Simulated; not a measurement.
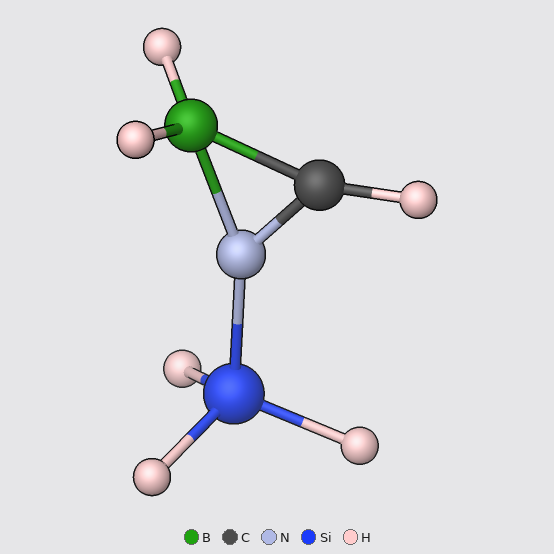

The picture shows the input geometry.

Input:

```yaml
crystal:
  periodic: [false, false, false]
  atoms:
    - {symbol: B, position_ang: [-1.327280, 1.098815, 0.337872]}
    - {symbol: C, position_ang: [0.159102, 1.354866, -0.010415]}
    - {symbol: N, position_ang: [-0.041047, 0.101465, 0.013982]}
    - {symbol: Si, position_ang: [0.830615, -1.392739, -0.220600]}
    - {symbol: H, position_ang: [-2.141435, 1.162893, -0.540363]}
    - {symbol: H, position_ang: [-1.659385, 1.125325, 1.489934]}
    - {symbol: H, position_ang: [1.093965, 1.874425, -0.222908]}
    - {symbol: H, position_ang: [0.178759, -2.128831, -1.327757]}
    - {symbol: H, position_ang: [0.745573, -2.169508, 1.037177]}
    - {symbol: H, position_ang: [2.244234, -1.077911, -0.553923]}
basis:
  gaussian: {orbitals: def2-SVP}
hamiltonian: {xc: {name: PBE}}
md: {timestep: 0.5 fs, n_steps: 20, ensemble: nvt_nose_hoover, temperature: 300, initial_velocities: maxwell_boltzmann, seed: 663}
```

It was started with:

```sh
dft run in.yaml --threads 2 --pin off --events-out ev --progress --plain --max-ram 4352MiB
```

What the program printed (its end):

```
mean field -11163.47512207 eV, -410.2501438607 hartree, gradient 2.7e-5 eV, S^2 0.000000; 1 other end points of the search recorded, 0 dependent functions left out
the calculation of the forces begins
reference -11163.47516044 eV, -410.2501452709 hartree; 19, 19 occupied and 71, 71 virtual orbitals, 1028 factors
md step    20: t =    10.00 fs  T =    85.2 K  F+E_penalty+E_count = -11163.47512207 eV  E_kin = 0.088103 eV  conserved = -11163.38733108 eV  (26 SCF iters)
Total energy: -11163.47516044 eV, -410.2501452709 hartree
Atom 0 at    -1.348006     1.090955     0.327492 Å, force    -0.430068     0.184050    -0.183593 eV/Å
Atom 1 at     0.192070     1.360965    -0.039349 Å, force    -1.379699    -0.384304     0.740213 eV/Å
Atom 2 at    -0.028377     0.087017     0.031313 Å, force    -0.657970     1.558395     0.397339 eV/Å
Atom 3 at     0.830530    -1.380231    -0.208960 Å, force     0.020652    -2.157780    -0.593797 eV/Å
Atom 4 at    -2.305366     1.158062    -0.511016 Å, force     1.079990    -0.139011     0.286101 eV/Å
Atom 5 at    -1.769636     1.105574     1.504158 Å, force     0.573310     0.061002    -0.392741 eV/Å
Atom 6 at     1.160148     1.872380    -0.177028 Å, force     0.169659     0.062442    -0.221955 eV/Å
Atom 7 at     0.033133    -2.025451    -1.342744 Å, force     0.403948     0.076318     0.196532 eV/Å
Atom 8 at     0.774068    -2.422928     0.934559 Å, force     0.074771     0.795295    -0.304607 eV/Å
Atom 9 at     2.225107    -1.037366    -0.634830 Å, force     0.145406    -0.056408     0.076508 eV/Å
Dipole moment:     0.700548    -0.202444    -0.101140 e Å
```

The calculation finished and met its thresholds.

The run behind this (10 atoms in its input) took 28 s on 2 threads of Arm Neoverse V2. The host was shared, so the time is rough. The program was a development build.
